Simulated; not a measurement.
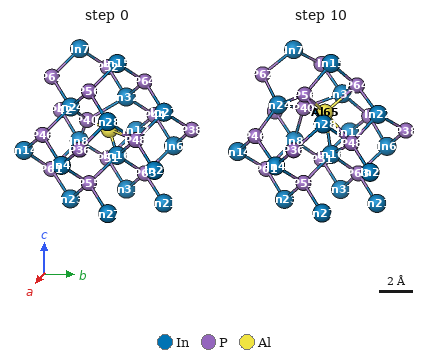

The structure of a defect cell of composition In$_{32}$P$_{32}$Al before (left) and after (right) a relaxation, at one scale.

The picture is a ball-and-stick view of the atoms within 5.8 Å of the atom that moves most (axes of the cell of the calculation (origin shifted)), seen slightly off an axis.

Method: DFT, PBEsol, PAW, plane waves. Settings: plane-wave cutoff 420 eV; k-point mesh 1 × 1 × 1; mesh shifted by (0.25, 0.25, 0.25); collinear spin; atoms relaxed in a fixed cell; force threshold 0.03 eV/Å; at most 80 steps.

What changed between the two?

Answer. Over 9 accepted moves (10 points after the start) the energy falls by 17.191 eV per cell of the calculation. The largest force component goes from 30 to 0.024 eV/Å. The line search rejected the trial step at point 9 of the run. The largest move is that of Al65, 1.15 Å roughly along +c. Largest moves by element: Al 1.15 Å, P 0.90 Å, In 0.42 Å. The cell doesn't change. Among the contacts that change: P56–Al65 3.687 → 2.578 Å, In16–Al65 1.696 → 2.630 Å, In8–P40 1.697 → 2.537 Å, P40–P42 2.873 → 3.342 Å. New bonds form, among them: P56–Al65 (3.69 → 2.58 Å), P64–Al65 (3.69 → 2.58 Å). Bond angles that change, for instance: In24–P40–In32 94.3° → 133.6°, P40–In24–P56 131.7° → 102.1°, P40–In32–P64 131.1° → 102.1°. Cost: 26 s on 1 × NVIDIA H100 80GB HBM3 with 4 threads of AMD EPYC 7R13 Processor, peak memory 1.6 GiB.
